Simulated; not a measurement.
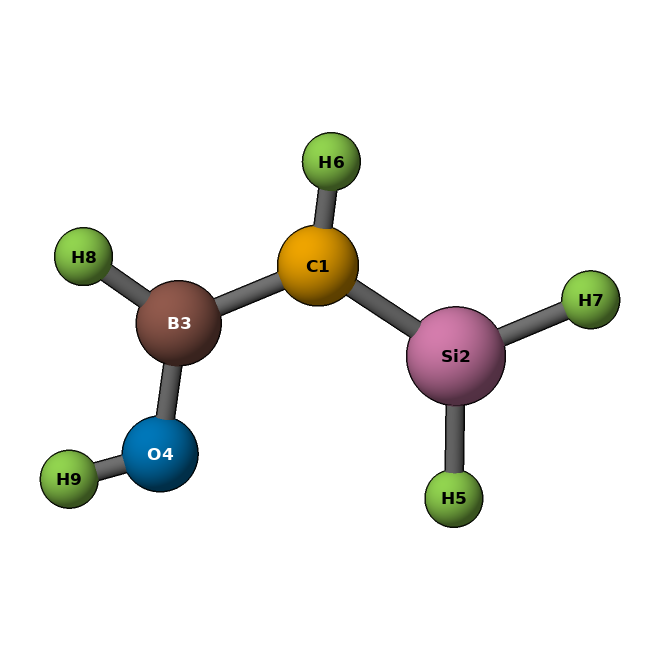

The questions are on Mulliken charges. The computed structure is the end point of a PBE0-D4/def2-TZVP optimisation. No frequency run is at hand to confirm it as a minimum. Properties computed with RKS PBE0-D4/def2-TZVP.

**Which atom carries the highest charge (most positive or least negative)?**

H9 (0.33 e).

**And the lowest?**

O4 (−0.43 e).

List the Mulliken charges.

| atom | value (e) |
| --- | --- |
| C1 | −0.39 |
| Si2 | 0.20 |
| B3 | 0.16 |
| O4 | −0.43 |
| H5 | 0.02 |
| H6 | 0.13 |
| H7 | 0.00 |
| H8 | −0.03 |
| H9 | 0.33 |

Mulliken values depend strongly on the basis set and can even reverse the polarity of a bond.

Timing: the PBE0-D4/def2-TZVP run behind this (9 atoms in its input) needed 34 s of wall time on 2 threads of Arm Neoverse V1. The host was shared with other jobs. The program was a development build.
